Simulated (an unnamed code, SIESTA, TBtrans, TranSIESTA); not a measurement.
# Green-function transport: Ag chain with one bond drawn out by 0.5 Å, part 2 of 4

A study of how the conductance of Ag chain with one bond drawn out by 0.5 Å changes with the level of theory. The current runs along the third cell vector; the first and last atoms are layers of the leads.

SIESTA 5.4.2, TranSIESTA 5.4.2, TBtrans 5.4.2 and the unnamed code; PBE, numerical atomic orbitals (DZP), PseudoDojo norm-conserving files converted to PSML; other levels are named step by step (the session's first sound run).

So far. Step 2 (One principal layer of the lead): SIESTA lists orbital radii in bohr. The longest on the lead's atoms, 6.90 bohr, is 3.65 Å, so two such orbitals overlap up to 7.30 Å; the nearest atoms of layers two apart are 10.64 Å apart. The projectors of the pseudopotentials let the Hamiltonian reach a little farther than the overlap. Step 3 (The junction at zero bias, case PBE, DZP): The open region is not held to a fixed charge; it ends 0.013 electron under neutrality, which is small.

### Step 4. Transmission at zero bias, case PBE, DZP

This step: PBE, numerical atomic orbitals (DZP), PseudoDojo norm-conserving files converted to PSML; open system by non-equilibrium Green functions (TBtrans 5.4.2).

With the Hamiltonian fixed, the transmission follows on an energy grid along the real axis; no further self-consistency is needed.

TBT.fdf

```
TS.Voltage 0 eV
%block TBT.k
  1 0 0 0.0
  0 1 0 0.0
  0 0 1 0.0
%endblock TBT.k
%block TBT.Contour.line
  from -2.0125 eV to 2.0125 eV
  delta 0.025 eV
  method mid-rule
%endblock TBT.Contour.line
TBT.T.Bulk true
TBT.DOS.Gf true
TBT.T.Eig 3
TBT.Elecs.Eta 0.0001 eV
TBT.DOS.A true
TBT.Current.Orb true
%include DEV.fdf
```

On the command line:

```console
> OMP_NUM_THREADS=1 mpirun -n 2 tbtrans TBT.fdf > dzp.tbt0.out
```

Numbers of over 12 decimals in the logs are rounded to 6 here.

Output:

```text
[set-up: chosen lines alone; mixer, timer, moment and ruler lines and repeats of a warning are left out throughout]
                           *  WELCOME TO TBtrans  *
reinit: Reading from file TBT.fdf
reinit: System Label: DEV
tbt: Number of transport k-points = 1
tbt: Electronic temperature (reference)             =  300.0000 K
tbt: No applied bias
tbt:           >> Electrodes <<
tbt: >> Left
tbt:   Chemical shift                               =    0.000000 eV
tbt:   Electronic temperature                       =  300.000000 K
tbt:   Electrode self-energy imaginary Eta          =  0.1000E-03 eV
tbt: >> Right
tbt:   Chemical shift                               =    0.000000 eV
tbt:   Electronic temperature                       =  300.000000 K
tbt:   Electrode self-energy imaginary Eta          =  0.1000E-03 eV
ts:              >> TBtrans contour <<
 Left principal cell is perfect!
 Right principal cell is perfect!
Region (4): [A]-device
  [ 4 -- 7 ]
  [ 1 -- 3 ]
  [ 4 -- 5 ]
  [ 8 -- 10 ]
  [ 6 -- 7 ]
Region (3): [TRI] device region
tbt: Estimated file size of DEV.TBT.nc: 2.547 MB
[...]
Currents (ensure entire Fermi function window):
Left -> Right, V [V] / I [A]:  0.00000     V /  0.00000     A
Left -> Right, V [V] / P [W]:  0.00000     V /  0.00000     W
```

Hardware: 2 MPI ranks of Arm Neoverse V2, shared host.

Numbers from this step:

| Item | Value |
| --- | --- |
| transmission at the Fermi level | 0.9379 |
| open channels of the lead | 0.9997 |
| conductance | 0.9377 G₀ |
| thermopower | -0.3575 μV/K |

One spin; set to 0 where a lead has no channel. Table of transmission by energy, zero at the Fermi level:

| energy (eV) | transmission |
| --- | --- |
| -2.0000 | 1.29 |
| -1.7500 | 1.32 |
| -1.5000 | 0.287 |
| -1.2500 | 0 |
| -1.0000 | 0.375 |
| -0.7500 | 0.765 |
| -0.5000 | 0.880 |
| -0.2500 | 0.921 |
| 0.0000 | 0.938 |
| 0.2500 | 0.946 |
| 0.5000 | 0.951 |
| 0.7500 | 0.955 |
| 1.0000 | 0.959 |
| 1.2500 | 0.964 |
| 1.5000 | 0.969 |
| 1.7500 | 0.974 |
| 2.0000 | 0.980 |

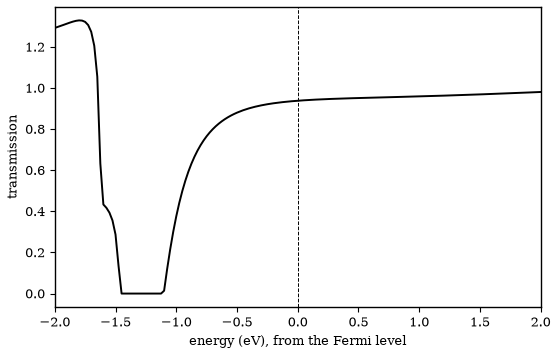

Transmission against energy.

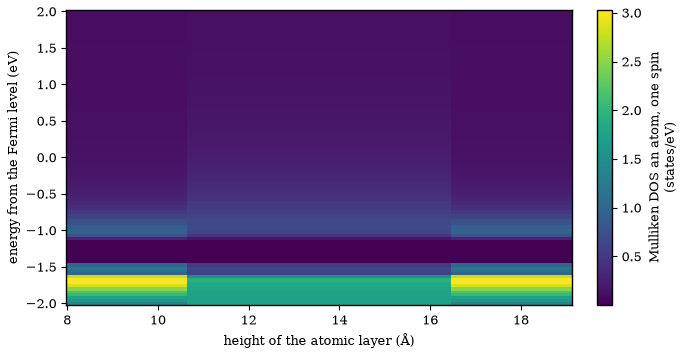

Mulliken DOS an atom, one spin over height of the atomic layer and energy from the Fermi level.

One spin. The open channels of the lead by energy, zero at the Fermi level:

| energy (eV) | open channels of the lead |
| --- | --- |
| -2.000 | 3.00 |
| -1.800 | 3.00 |
| -1.600 | 0.999 |
| -1.400 | 7.3e-8 |
| -1.200 | 1.5e-8 |
| -1.000 | 0.999 |
| -0.800 | 0.999 |
| -0.600 | 0.999 |
| -0.400 | 1.000 |
| -0.200 | 1.000 |
| 0.000 | 1.000 |
| 0.200 | 1.000 |
| 0.400 | 1.000 |
| 0.600 | 1.000 |
| 0.800 | 1.000 |
| 1.000 | 1.000 |
| 1.200 | 1.000 |
| 1.400 | 1.000 |
| 1.600 | 1.000 |
| 1.800 | 1.000 |
| 2.000 | 1.000 |

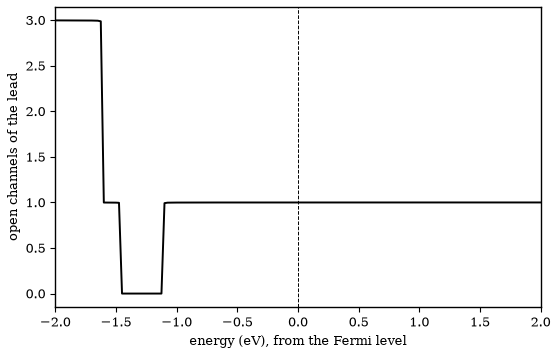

Open channels of the lead against energy.

The density of states, device has structure finer than the step of the table below, so its rows give means over 0.2 eV, whole bins alone (the curve runs from -2 to 2 eV). Peaks (eV: height): -1.65: 10.9, -1.00: 3.26.

One spin; device region. The density of states, device by energy, zero at the Fermi level; means over each step:

| energy (eV) | density of states, device (states/eV) |
| --- | --- |
| -1.8 | 8.58 |
| -1.6 | 6.30 |
| -1.4 | 0.608 |
| -1.2 | 0.0581 |
| -1.0 | 2.90 |
| -0.8 | 2.36 |
| -0.6 | 1.59 |
| -0.4 | 1.17 |
| -0.2 | 0.935 |
| 0.0 | 0.791 |
| 0.2 | 0.698 |
| 0.4 | 0.633 |
| 0.6 | 0.585 |
| 0.8 | 0.549 |
| 1.0 | 0.521 |
| 1.2 | 0.498 |
| 1.4 | 0.480 |
| 1.6 | 0.464 |
| 1.8 | 0.451 |

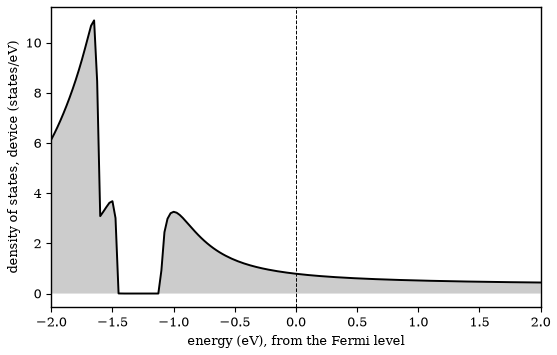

Density of states, device, plotted against energy.

Table of eigenchannel transmission by energy, zero at the Fermi level:

| energy (eV) | channel 1 | channel 2 | channel 3 |
| --- | --- | --- | --- |
| -2.0000 | 0.525 | 0.383 | 0.383 |
| -1.7500 | 0.480 | 0.421 | 0.421 |
| -1.5000 | 0.287 | 7.9e-10 | 7.9e-10 |
| -1.2500 | 2.5e-10 | 1.0e-11 | 6.9e-12 |
| -1.0000 | 0.375 | 2.2e-12 | 1.2e-12 |
| -0.7500 | 0.765 | 2.1e-12 | 9.2e-14 |
| -0.5000 | 0.880 | 2.0e-12 | 2.6e-14 |
| -0.2500 | 0.921 | 2.0e-12 | 1.1e-14 |
| 0.0000 | 0.938 | 2.0e-12 | 0 |
| 0.2500 | 0.946 | 1.9e-12 | 0 |
| 0.5000 | 0.951 | 1.9e-12 | 0 |
| 0.7500 | 0.955 | 1.8e-12 | 0 |
| 1.0000 | 0.959 | 1.8e-12 | 0 |
| 1.2500 | 0.964 | 1.8e-12 | 0 |
| 1.5000 | 0.969 | 1.7e-12 | 0 |
| 1.7500 | 0.974 | 1.7e-12 | 1.1e-14 |
| 2.0000 | 0.980 | 1.6e-12 | 2.3e-14 |

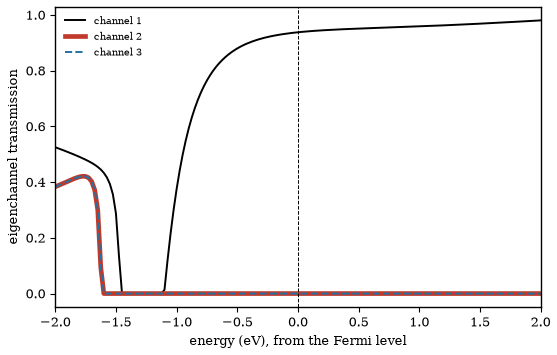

Eigenchannel transmission against energy.

The conductance is 0.938 G0. At the Fermi level one eigenchannel carries it, with T = 0.94. By hand: With G0 = 2e²/h = 77.48 µS, G = 0.938 × 77.48 µS = 72.7 µS, a resistance of 13.8 kΩ. Mott's formula S = −(π²k²T/3e) d ln T/dE has the factor 7.33 µV/K × eV at 300 K; T(−0.05 eV) = 0.9354 and T(+0.05 eV) = 0.9400 give a slope of 0.0481 per eV and S ≈ -0.353 µV/K, against -0.358 from the full integral. The shot noise follows from the channels: F = ΣT(1 − T)/ΣT = 0.0583 / 0.938 = 0.062.

### Step 5. The same cell by plane waves

This step: PBE, plane waves with PAW; transmission by layers (unnamed code).

Plane waves have no basis tied to the atoms, so this run checks the orbital bases from outside. It uses PAW potentials and a periodic cell whose end atoms stand for the leads. Level: PBE, plane waves with PAW; transmission by layers.

input.yaml

```yaml
crystal:
  lattice:
    - [9.0, 0.0, 0.0]
    - [0.0, 9.0, 0.0]
    - [0.0, 0.0, 27.1]
  atoms:
    - { symbol: Ag, position: [0.5, 0.5, 0.0490774908] }
    - { symbol: Ag, position: [0.5, 0.5, 0.1472324723] }
    - { symbol: Ag, position: [0.5, 0.5, 0.2453874539] }
    - { symbol: Ag, position: [0.5, 0.5, 0.3435424354] }
    - { symbol: Ag, position: [0.5, 0.5, 0.441697417] }
    - { symbol: Ag, position: [0.5, 0.5, 0.558302583] }
    - { symbol: Ag, position: [0.5, 0.5, 0.6564575646] }
    - { symbol: Ag, position: [0.5, 0.5, 0.7546125461] }
    - { symbol: Ag, position: [0.5, 0.5, 0.8527675277] }
    - { symbol: Ag, position: [0.5, 0.5, 0.9509225092] }
kpoints:
  mp_grid: { grid: [1, 1, 3] }
hamiltonian:
  xc: pbe
scf:
  occupations: { method: fermi_dirac, width: 0.05 }
output:
  transmission:
    leads: [[0, 1]]
    e_range: [-2.0, 2.0]
    de: 0.05
    kmesh: [1, 1]
    reduced_basis: true
  write_potential: true
  write_density: true
  volumetric_format: npy
```

On the command line:

```console
> dft run input.yaml --threads 2 --pin off --max-ram 4096MiB --backend cpu --events-out ev --progress --plain --runs-dir out
```

Output:

```text
Engine: dft, aarch64-unknown-linux-gnu
Pseudopotentials: kind: paw
Pseudopotential: Ag, paw, valence charge 19, recommended cutoff 420 eV (normal), Ag.paw
Functional definition: PBE
  parameter kappa = 0.804
  parameter beta = 0.066725
  exchange = pbe_x(kappa = kappa, mu = beta*pi^2/3)
  correlation = pbe_c(beta = beta)
Crystal: 10 atoms, lattice volume = 2195.100 Å³
Basis set: ecut = 420 eV, 42863 PW (Γ)
Bands: 114, of which v1, the nominal top of the filled ones, is band 95 counted from 1 (94 counted from 0)
Symmetry: 16 space group operations
Space group: P4/mmm (ITA 123), of the structure as read, at distance tolerance 1.3e-4 Å
k-points: 2 of 3
Non-local potential: Ag, projectors of the file, l = 0: 3, l = 1: 2, l = 2: 2, l = 3: 1
PAW form: soft (Blöchl's): semilocal exchange-correlation on the pseudo side does not see the compensation charge
PAW one-centre angular grid: Ag, 590 points (default); XC on 64 Gauss nodes
Initial density: superposition of atomic densities (neutral atoms: chi_scale 0, normalization atom), corrected by the library's trained network
Initial wavefunctions: pseudopotential atomic-orbital guess
Functional: x = pbe(κ = 0.804, μ = 0.219515), c = pbe(β = 0.066725)
SCF iter   1: F=—  HF=-75891.694076 eV  |F-HF|=—  |Δ(HF+E_count)|=         —  Δρ=1.08e-3  dr2=3.26e-2  ethr=1.77e-3  ⟨swp⟩=7.5  Hψ=953  notcnv=0  defer=4
preconditioner: auto → LDOS  [insulator: Δε(μ)=0.331 eV  Ē_g=6.187 eV  σ=0.050 eV  W_gap=0.93  n_scr=218 (ndim 8)  ℏωp=8.3 eV  f_vac=0.789  D(μ)=1.81/eV (n_scr^D=2)  ε∞_Penn≈2.8  β→1.0]
SCF iter   2: F=—  HF=-75891.728316 eV  |F-HF|=—  |Δ(HF+E_count)|=   3.42e-2  Δρ=1.64e-3  dr2=7.07e-2  ethr=1.72e-5  ⟨swp⟩=3.0  Hψ=659  notcnv=0  defer=17
SCF iter   3: F=—  HF=-75891.710974 eV  |F-HF|=—  |Δ(HF+E_count)|=   1.73e-2  Δρ=3.87e-4  dr2=5.73e-3  ethr=1.72e-5  ⟨swp⟩=2.0  Hψ=399  notcnv=0  defer=17
SCF iter   4: F=—  HF=-75891.709882 eV  |F-HF|=—  |Δ(HF+E_count)|=   1.09e-3  Δρ=1.65e-4  dr2=6.80e-4  ethr=3.02e-6  ⟨swp⟩=2.0  Hψ=321  notcnv=0  defer=17
SCF iter   5: F=—  HF=-75891.709713 eV  |F-HF|=—  |Δ(HF+E_count)|=   1.69e-4  Δρ=1.62e-5  dr2=9.39e-6  ethr=3.58e-7  ⟨swp⟩=2.0  Hψ=321  notcnv=0  defer=17
SCF iter   6: F=—  HF=-75891.710308 eV  |F-HF|=—  |Δ(HF+E_count)|=   5.95e-4  Δρ=4.83e-6  dr2=8.24e-7  ethr=4.94e-9  ⟨swp⟩=2.0  Hψ=338  notcnv=0  defer=17
SCF iter   7: F=-75891.710308 eV  HF=-75891.710308 eV  |F-HF|=1.20e-8  |Δ(HF+E_count)|=   2.56e-8  Δρ=1.68e-6  dr2=6.39e-8  ethr=5.26e-11  ⟨swp⟩=14.5  Hψ=1060  notcnv=0
SCF 1 converged in 7 iterations: F = -75891.710308 eV  dr2 = 6.39e-8
  greatest PAW one-centre occupation: 1.000 electrons in one spin orbital (limit 2), on the Ag atom at site 6 (counted from 0), in its partial waves of l = 0
transmission: 35 of 210 steps passed
transmission: 70 of 210 steps passed
[...]
transmission: 210 of 210 steps passed
WARN: The output density's exchange-correlation potential varies sharply where the density is thin. Do not read a vacuum level from v_tot or v_xc, or from such a field of the output density. On a cell that repeats whose density bears no net charge and no dipole along the vacuum's axis use v_es (v_loc + v_h of the components); under efield.dipole_correction with no amplitude use v_es + v_field, which holds any externa [...]
SCF converged after 7 iterations
Free energy (F): -75891.710308 eV
Harris-Foulkes:  -75891.710308 eV  (|F-HF|=1.20e-8)
Internal energy: -75891.689174 eV  (E = F + TS)
E sigma→0 (E₀):  -75891.699741 eV
Entropy (-TS):   -0.021134 eV (-2.113 meV/atom)
Fermi energy:    -3.339530 eV
--- Per-component energies (eV) ---
  E_band       = -5963.289969
  E_kinetic    = 5284.106722
  E_local      = -68146.300866  (includes V_loc(G=0)·N_el)
  E_nonlocal   = 819.014912
  E_hartree    = 31278.758749
  E_xc         = -1827.172701
  E_vxc        = -2317.324565  (∫ρ·V_xc dr)
  E_paw        = -39045.634007  (= ΣΔE_a)
  E_vpaw       = -4160.297126  (= ΣTr[D̂ρ^β])
  E_aug_tail   = 0.003161  (compensation charges beyond the density's cutoff)
  E_ewald      = -4254.465144
  E_smearing   = -0.021134  (= −TS)
  E_closure    = -0.000000  (closes the sum)
  Σ components = -75891.710308   (vs F -75891.710308, Δ=0.00e0)
--- Band table (eV) ---
  k-point 0: bands = [... 91 lower, -4.2882, -4.2298, -3.7966, -3.7280, -2.8382, -2.7335, -1.2190, -1.1311, ... 15 higher]
  k-point 1: bands = [... 91 lower, -4.3420, -4.1382, -3.9676, -3.5032, -3.1763, -2.3221, -1.7754, -0.5273, ... 15 higher]
--- Transmission ---
  basis      : 717 plane waves across, 35 finite elements along
  points     : 1, standing for a mesh of 1 x 1
  energies   : 81 from -2.000000 to 2.000000 eV about the Fermi level, 0.050000 eV apart; the leads are filled to 0.000000 eV, and channels, transmission and decay are at 0.000000 eV
  crystal 0  : Ag1, at the sites [0, 1], period 2.6600 Å, over 26.60 Å; its Hamiltonian steps by up to 3.2 meV
    offset         : up to 0.0000 Å between an atom of the period and one for which it stands
    channels       : 1.000000e0 a spin
    conductance    : none, the energies end too early or step too widely for 300 K: set another output.transmission.e_range or a lower de, or, where they end at an eighth of basis.ecutwfc, a higher one
  junction   : crystal 0 to crystal 0, 0.70 to 25.14 Å
    transmission   : 9.446437e-1 a spin
    error estimate : 1.114216e-5 a spin from the reduction of the transverse basis, at the most 1.928518e-4 at -1.050000 eV
    conductance    : none, the energies end too early or step too widely for 300 K: set another output.transmission.e_range or a lower de, or, where they end at an eighth of basis.ecutwfc, a higher one
```

Wall time 1.8 min (2 threads); peak memory 2.4 GiB; 2.6 min of CPU time.

Numbers from this step:

* free energy: -75891.7103 eV
* transmission at the Fermi level: 0.9446

One spin. Table of transmission by energy, zero at the Fermi level:

| energy (eV) | transmission |
| --- | --- |
| -2.0000 | 0.710 |
| -1.7500 | 0 |
| -1.5000 | 0 |
| -1.2500 | 0 |
| -1.0000 | 0.539 |
| -0.7500 | 0.836 |
| -0.5000 | 0.895 |
| -0.2500 | 0.932 |
| 0.0000 | 0.945 |
| 0.2500 | 0.941 |
| 0.5000 | 0.937 |
| 0.7500 | 0.938 |
| 1.0000 | 0.945 |
| 1.2500 | 0.955 |
| 1.5000 | 0.963 |
| 1.7500 | 0.970 |
| 2.0000 | 0.975 |

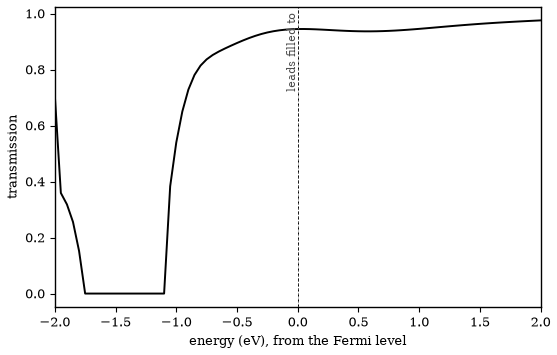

Transmission, plotted against energy.

One spin. Open channels of the lead against energy, zero at the Fermi level:

| energy (eV) | open channels of the lead |
| --- | --- |
| -2.000 | 3 |
| -1.500 | 0 |
| -1.000 | 1 |
| -0.500 | 1 |
| 0.000 | 1 |
| 0.500 | 1 |
| 1.000 | 1 |
| 1.500 | 1 |
| 2.000 | 1 |

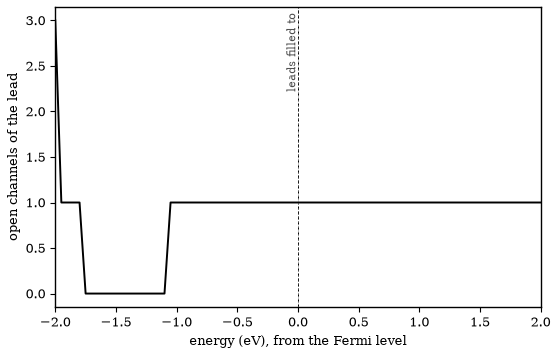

Open channels of the lead, plotted against energy.

The transmission at the Fermi level is 0.945.

The transmission at the Fermi level comes to 0.945.

### Step 6. Self-consistent junction, 0 V, case functional LDA

This step: LDA, numerical atomic orbitals (DZP), PseudoDojo norm-conserving files converted to PSML; open system by non-equilibrium Green functions (TranSIESTA 5.4.2).

Changed here: functional LDA. The functional moves the levels of the channel against the Fermi level. The electrode was run again at this level first.

DEV.fdf

```
SystemLabel DEV
NumberOfAtoms 10
NumberOfSpecies 1
%block ChemicalSpeciesLabel
  1 47 Ag
%endblock ChemicalSpeciesLabel
LatticeConstant 1.0 Ang
%block LatticeVectors
  9.000000 0.000000 0.000000
  0.000000 9.000000 0.000000
  0.000000 0.000000 27.100000
%endblock LatticeVectors
AtomicCoordinatesFormat Ang
%block AtomicCoordinatesAndAtomicSpecies
  4.500000 4.500000 1.330000 1
  4.500000 4.500000 3.990000 1
  4.500000 4.500000 6.650000 1
  4.500000 4.500000 9.310000 1
  4.500000 4.500000 11.970000 1
  4.500000 4.500000 15.130000 1
  4.500000 4.500000 17.790000 1
  4.500000 4.500000 20.450000 1
  4.500000 4.500000 23.110000 1
  4.500000 4.500000 25.770000 1
%endblock AtomicCoordinatesAndAtomicSpecies
XC.Functional LDA
XC.Authors PW92
PAO.BasisSize DZP
PAO.EnergyShift 0.01 Ry
PAO.SplitNorm 0.15
Mesh.Cutoff 300 Ry
ElectronicTemperature 300 K
Spin non-polarized
MaxSCFIterations 200
SCF.MustConverge true
SCF.DM.Tolerance 0.002
SCF.H.Tolerance 0.03 eV
TS.SCF.DM.Tolerance 0.0001
TS.SCF.H.Tolerance 2.205e-04 Ry
SCF.Mixer.Method Pulay
SCF.Mixer.Weight 0.1
SCF.Mixer.History 10
WriteMullikenPop 1
%block kgrid.MonkhorstPack
  1 0 0 0.0
  0 1 0 0.0
  0 0 6 0.0
%endblock kgrid.MonkhorstPack
%block TS.Elecs
  Left
  Right
%endblock TS.Elecs
%block TS.Elec.Left
  HS ELEC.TSHS
  DM-init bulk
  chemical-potential Left
  semi-inf-direction -A3
  electrode-position 1
  bulk true
  Eta 0.0001 eV
  Out-of-core true
  tbt.Out-of-core false
%endblock TS.Elec.Left
%block TS.Elec.Right
  HS ELEC.TSHS
  DM-init bulk
  chemical-potential Right
  semi-inf-direction +A3
  electrode-position end -1
  bulk true
  Eta 0.0001 eV
  Out-of-core true
  tbt.Out-of-core false
%endblock TS.Elec.Right
%block TS.ChemPots
  Left
  Right
%endblock TS.ChemPots
%block TS.ChemPot.Left
  mu V/2
  contour.eq
    begin
      C-Left
      T-Left
    end
%endblock TS.ChemPot.Left
%block TS.Contour.C-Left
  part circle
  from -110.0 eV + V/2 to -10 kT + V/2
  points 40
  method g-legendre
%endblock TS.Contour.C-Left
%block TS.Contour.T-Left
  part tail
  from prev to inf
  points 10
  method g-fermi
%endblock TS.Contour.T-Left
%block TS.ChemPot.Right
  mu -V/2
  contour.eq
    begin
      C-Right
      T-Right
    end
%endblock TS.ChemPot.Right
%block TS.Contour.C-Right
  part circle
  from -110.0 eV - V/2 to -10 kT - V/2
  points 40
  method g-legendre
%endblock TS.Contour.C-Right
%block TS.Contour.T-Right
  part tail
  from prev to inf
  points 10
  method g-fermi
%endblock TS.Contour.T-Right
TS.Elecs.Neglect.Principal true
TS.Contours.Eq.Pole 2.5 eV
%block TS.Contours.nEq
  neq
%endblock TS.Contours.nEq
%block TS.Contour.nEq.neq
  part line
  from -|V|/2 - 5 kT to |V|/2 + 5 kT
  delta 0.02 eV
  method mid-rule
%endblock TS.Contour.nEq.neq
SaveElectrostaticPotential true
DM.UseSaveDM true
SolutionMethod transiesta
TS.Voltage 0 eV
TS.SCF.dQ.Converge false
TS.Contours.nEq.Eta 0.005 eV
```

On the command line:

```console
> OMP_NUM_THREADS=1 mpirun -n 2 siesta DEV.fdf > lda.scf0.out
```

Output:

```text
[...]
initatomlists: Number of atoms, orbitals, and projectors:     10   190   180
siesta: k-grid: Number of k-points = 4
ts: Voltage                                         =    0.0000 Volts
Attempting to read DM, EDM from TSDE file... Failed...
Attempting to read DM from file... Failed...
InitMesh: MESH = 96 x 96 x 288 = 2654208
[...]
iscf     Eharris(eV)        E_KS(eV)     FreeEng(eV)     dDmax    Ef(eV) dHmax(eV)
[...]
ts-scf:    6   -50439.517548   -50439.513579   -50439.513579  0.000534 -4.630143  0.001027
[...]
ts-q:    75.649    56.639     0.350    56.639     0.350 -0.122E-01
ts-scf:    9   -50439.514172   -50439.512856   -50439.512856  0.000085 -4.630143  0.000205
[...]
SCF Convergence by DM+H criterion
max |DM_out - DM_in|         :     0.0000848779
max |H_out - H_in|      (eV) :     0.0002047788
     Q(TS) - Q(dev)          :    -0.0121929388
SCF cycle converged after 9 iterations
Total charge                  [Q]  :    189.98781
Excess charge                [dQ]  : -1.21929E-02
siesta:         Total =  -42131.269607
siesta:         Fermi =      -4.630143
dhscf: Vacuum level (max, mean) =    0.049687    0.016678 eV
Job completed
```

The open region is not held to a fixed charge; it ends 0.012 electron under neutrality, which is small.

### Step 7. T(E) at 0 V, case functional LDA

This step: LDA, numerical atomic orbitals (DZP), PseudoDojo norm-conserving files converted to PSML; open system by non-equilibrium Green functions (TBtrans 5.4.2).

TBT.fdf is that of step 4.

On the command line:

```console
> OMP_NUM_THREADS=1 mpirun -n 2 tbtrans TBT.fdf > lda.tbt0.out
```

Output:

```text
[set-up: chosen lines alone; mixer, timer, moment and ruler lines and repeats of a warning are left out throughout]
                           *  WELCOME TO TBtrans  *
reinit: Reading from file TBT.fdf
reinit: System Label: DEV
tbt: Number of transport k-points = 1
tbt: Electronic temperature (reference)             =  300.0000 K
tbt: No applied bias
tbt:           >> Electrodes <<
tbt: >> Left
tbt:   Chemical shift                               =    0.000000 eV
tbt:   Electronic temperature                       =  300.000000 K
[...]
tbt:   Chemical shift                               =    0.000000 eV
tbt:   Electronic temperature                       =  300.000000 K
tbt:   Electrode self-energy imaginary Eta          =  0.1000E-03 eV
ts:              >> TBtrans contour <<
 Left principal cell is perfect!
 Right principal cell is perfect!
Region (4): [A]-device
  [ 4 -- 7 ]
  [ 1 -- 3 ]
  [ 4 -- 5 ]
  [ 8 -- 10 ]
  [ 6 -- 7 ]
Region (3): [TRI] device region
tbt: Estimated file size of DEV.TBT.nc: 2.547 MB
[...]
Currents (ensure entire Fermi function window):
Left -> Right, V [V] / I [A]:  0.00000     V /  0.00000     A
Left -> Right, V [V] / P [W]:  0.00000     V /  0.00000     W
```

One spin; set to 0 where a lead has no channel. The transmission by energy, zero at the Fermi level:

| energy (eV) | transmission |
| --- | --- |
| -2.000 | 1.41 |
| -1.500 | 0.429 |
| -1.000 | 0.264 |
| -0.500 | 0.874 |
| 0.000 | 0.937 |
| 0.500 | 0.950 |
| 1.000 | 0.958 |
| 1.500 | 0.968 |
| 2.000 | 0.980 |

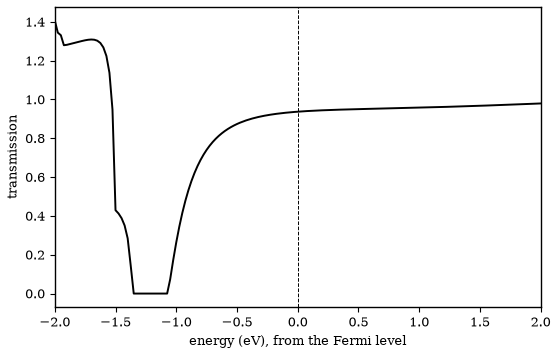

Transmission, plotted against energy.

The conductance is 0.937 G0, within 0.5 % of that of the case PBE, DZP. At the Fermi level one eigenchannel carries it, with T = 0.94.

(Continued in part 3 of 4.)

[Logs are printed without paths, hosts, clocks, repeated set-up lines and the standing remarks that a program may print on its own settings, such as how far it seeks lower states.]

[Hosts, paths, dates, database ids (printed as entryN), source tags and the programs' standing remarks are cut or masked in the printed files.]

[The hand estimate by Mott's formula is printed only where it lies within 25 % of the full integral.]
